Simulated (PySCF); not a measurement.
Single-point calculation of SeF6

SeF6 (selenium hexafluoride), multiplicity 3, SMILES F[Se](F)(F)(F)(F)F, computed with wB97X/def2-SVP, UKS (PySCF 2.14.0).

The geometry is that of the parent species in another charge or spin state. The geometry comes from this level: GFN2-xTB.

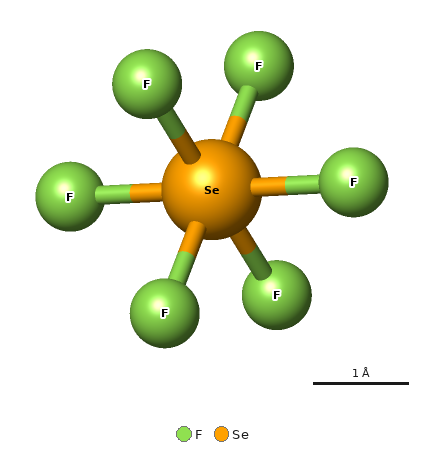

Figure 1. The input geometry (ball-and-stick view, seen at a tilt).

### Key numbers

```csv
quantity,value
outcome,converged
total energy,−2999.382272 hartree
basis functions,116
⟨S²⟩,2.009
dipole moment,0.05 D
hardware,"1 thread of Arm Neoverse V1, 24 GiB of memory available, shared host"
wall time,3.8 min
peak memory,0.69 GiB
```

### Input file (calc.py)
```python
from pyscf import gto, dft

mol = gto.M(
    atom='''
F     -0.952687    -3.043385    -0.560644
Se    -0.000737     0.000567     0.000000
F      2.670599    -1.102806     1.462478
F     -1.560933    -0.032031     2.833247
F     -2.672167     1.103203    -1.457017
F      0.952271     3.044046     0.556487
F      1.563673     0.030387    -2.834532
''',
    basis='def2-svp',
    verbose=3,
    unit='bohr',
    spin=2,
    max_memory=1860,
)

calc0 = dft.UKS(mol)
calc0.xc = 'wb97x'
calc0.grids.level = 5
calc0.conv_tol = 1e-10
calc0.kernel()
if not calc0.converged:
    calc0 = calc0.newton().run(calc0.mo_coeff, calc0.mo_occ)

e_final = calc0.e_tot
print(f'total energy: {e_final:.8f} hartree')
```

Run as:
```bash
OMP_NUM_THREADS=1 python calc.py
```

### Output
```
WARN: HOMO -0.130287623633603 >= LUMO -0.545835965224815

WARN: HOMO -0.315788018669571 >= LUMO -0.331479065115388

WARN: HOMO -0.303317663940455 >= LUMO -0.331765492669846

WARN: HOMO -0.303015524358484 >= LUMO -0.325368763804716

WARN: HOMO -0.304369572090847 >= LUMO -0.326207808313453

WARN: HOMO -0.30469873405574 >= LUMO -0.326030907157783

WARN: HOMO -0.304691700527029 >= LUMO -0.325925322701885

WARN: HOMO -0.304655344502524 >= LUMO -0.325869681338437

WARN: HOMO -0.304671871660768 >= LUMO -0.325870518844314

WARN: HOMO -0.30465760479106 >= LUMO -0.325884726703708

WARN: HOMO -0.304660853803597 >= LUMO -0.325679208760744

WARN: HOMO -0.30463924266595 >= LUMO -0.325348015107562

WARN: HOMO -0.30464558524783 >= LUMO -0.325822942579424

WARN: HOMO -0.304602299198155 >= LUMO -0.325725587921979

WARN: HOMO -0.304632960457821 >= LUMO -0.325879757619054

WARN: HOMO -0.304632397553584 >= LUMO -0.325989463700521

WARN: HOMO -0.304625325768645 >= LUMO -0.326274683543273

WARN: HOMO -0.304612189149397 >= LUMO -0.326145994971982

WARN: HOMO -0.304620790300207 >= LUMO -0.326079672075218

WARN: HOMO -0.304622279291628 >= LUMO -0.326229702883715

WARN: HOMO -0.304612429163183 >= LUMO -0.326029738318746

WARN: HOMO -0.3046203910155 >= LUMO -0.326077343030953

WARN: HOMO -0.30462021445926 >= LUMO -0.326076059521497

WARN: HOMO -0.304620019981897 >= LUMO -0.32607581330724

WARN: HOMO -0.30461973354477 >= LUMO -0.326074892521288

WARN: HOMO -0.304620407071202 >= LUMO -0.326076067582999

WARN: HOMO -0.304619930035964 >= LUMO -0.326075910855457

WARN: HOMO -0.304619683647397 >= LUMO -0.326075781534351

WARN: HOMO -0.304619853626706 >= LUMO -0.326075924110868

WARN: HOMO -0.304619925468836 >= LUMO -0.326075716674107

WARN: HOMO -0.304619800891709 >= LUMO -0.326075883683902

converged SCF energy = -2999.38227181318  <S^2> = 2.0093007  2S+1 = 3.0061941
total energy: -2999.38227181 hartree
```
